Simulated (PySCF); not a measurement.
## Electronic structure of C5H8O2Si2 in real space

Input file:

```
{"job": {"kind": "nmr", "xc": "PBE0", "basis": "pcSseg-1"}, "charge": 0, "multiplicity": 1}
C      2.751507     2.258829     0.955905
C      2.118037     1.242250     1.068296
Si     1.150055    -0.327337     1.228268
Si     1.567498    -1.967201    -0.348621
O      0.089142    -1.798091    -1.060167
C     -0.818546    -0.885529    -0.606824
C     -0.561188    -0.090268     0.434425
O     -1.404509     0.844764     0.967406
C     -2.662234     1.011303     0.361812
H      3.301982     3.151047     0.861044
H      1.019693    -0.633748     2.659505
H      1.620538    -3.366340     0.077620
H      2.532033    -1.726076    -1.420443
H     -1.730272    -0.904160    -1.188212
H     -3.168147     1.792285     0.927096
H     -3.249669     0.087724     0.405999
H     -2.562917     1.322579    -0.683557
```

Launched as:

```sh
OMP_NUM_THREADS=1 python probes_run.py task.json out
```

Geometry: GFN2-xTB.

Theory: PBE0/pcSseg-1, SCF density, gas phase, non-relativistic in PySCF.

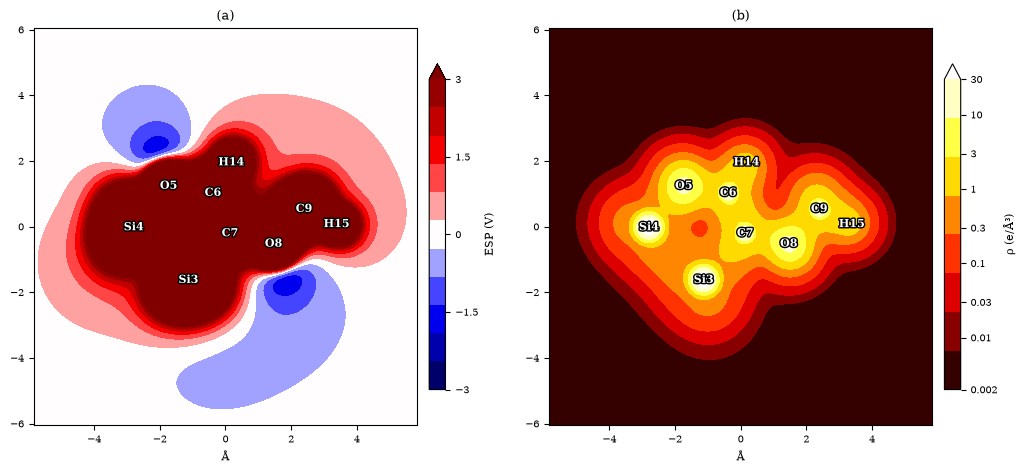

Figure 1. (a) molecular electrostatic potential; (b) total electron density on the plane of atoms Si3, Si4 and O5.

Question: Describe what can be read from this map.

Answer:
- Atoms in the plane: Si, O, C and H.
- C–O (1.36 Å): the density is about 2.2 e/Å³ at the midpoint, with its minimum of 1.9 e/Å³ about 0.5 Å from C.
- Si–O (1.65 Å): the density is about 1.1 e/Å³ at the midpoint.
- Si–Si (2.31 Å): the density is about 0.67 e/Å³ at the midpoint.
- C–H (1.08 Å): ρ is about 2.1 e/Å³ halfway.
- C–C (1.34 Å): ρ is about 2.3 e/Å³ halfway.
- In this plane, outside the dense part of the molecule, the potential is most negative (−1.8 V) near O8.

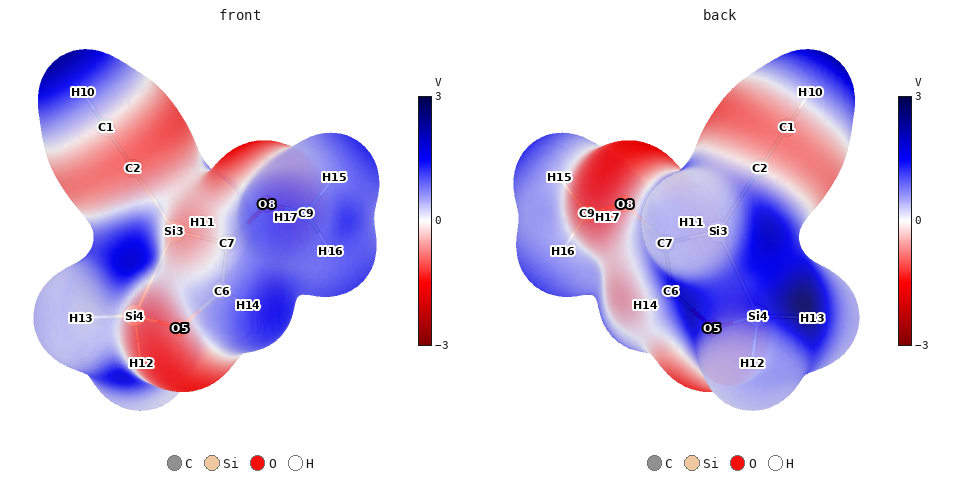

Figure 2. The molecular electrostatic potential painted on the density surface at 0.004 e/bohr³, seen from the front and from behind; red is negative and blue positive.

Question: Describe the electrostatic potential map.

Answer: The most negative region (about −1.5 V, or −35 kcal/mol for a unit charge) lies over O8, the most positive (about +2.6 V, or +60 kcal/mol for a unit charge) over Si4. O8 is a likely acceptor of a hydrogen bond.

Time and hardware: the PBE0/pcSseg-1 NMR shielding run behind this (17 atoms in its input) needed 88 s (wall time) on one thread of Arm Neoverse N1, with a peak memory of 0.93 GiB. The host was shared, so the time is rough.
